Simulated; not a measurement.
**Run report: B$_{2}$SiNH$_{6}$F, single-point calculation**

System: B$_{2}$SiNH$_{6}$F, multiplicity 3.
Method: UKS B3LYP5/6-311G**.

The geometry comes from this level: PBE0-D4/def2-TZVP.

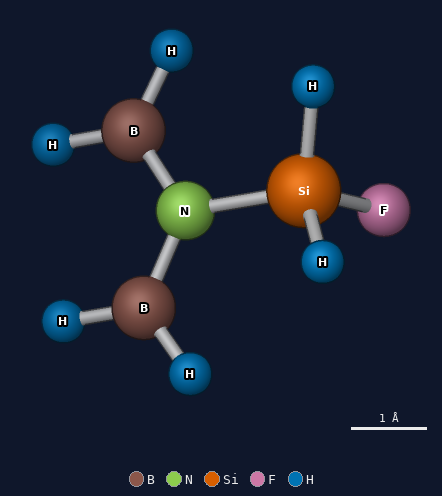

Fig. 1: The structure as given in the input (ball-and-stick view, seen at a tilt). Bond lengths as drawn: B–H 1.19 to 1.20 Å, B–N 1.43 Å, F–Si 1.60 Å, H–Si 1.48 Å and N–Si 1.75 Å.

What the run reported:

| quantity | value |
| --- | --- |
| outcome | refused by the program |
| hardware | 4 threads of Arm Neoverse V2, 23 GiB of memory available, shared host |

A setting was made wrong on purpose: basis. The program refused the input: “[file] can't be read: No such file or directory (os error 2)”

Input:
```yaml
crystal:
  periodic: [false, false, false]
  atoms:
    - {symbol: B, position_ang: [-0.927703, -0.018190, 1.287213]}
    - {symbol: N, position_ang: [0.031400, -0.167861, 0.236356]}
    - {symbol: B, position_ang: [1.243118, -0.898377, 0.447793]}
    - {symbol: Si, position_ang: [-0.244625, 0.619823, -1.299904]}
    - {symbol: F, position_ang: [0.362000, 2.094359, -1.245800]}
    - {symbol: H, position_ang: [-0.729051, -0.545655, 2.339730]}
    - {symbol: H, position_ang: [-1.913414, 0.633760, 1.092564]}
    - {symbol: H, position_ang: [2.046044, -0.970304, -0.438048]}
    - {symbol: H, position_ang: [1.432761, -1.423299, 1.503096]}
    - {symbol: H, position_ang: [0.461903, -0.119718, -2.365016]}
    - {symbol: H, position_ang: [-1.697234, 0.738463, -1.537482]}
basis:
  gaussian: {orbitals: "6-311G**"}
magnetization: {spin_polarized: true, initial_magnetization: 2}
hamiltonian: {xc: {name: B3LYP5}}
```

Command:
```bash
dft run in.yaml --threads 4 --pin off --events-out ev --progress --plain --max-ram 10444MiB
```

What the program printed:
```
Error: [file] can't be read: No such file or directory (os error 2)
```

Run time: the run behind this (11 atoms in its input) lasted 0.05 s of wall time on 4 threads of Arm Neoverse V2. The machine was shared, so the time is rough. The program was a development build.
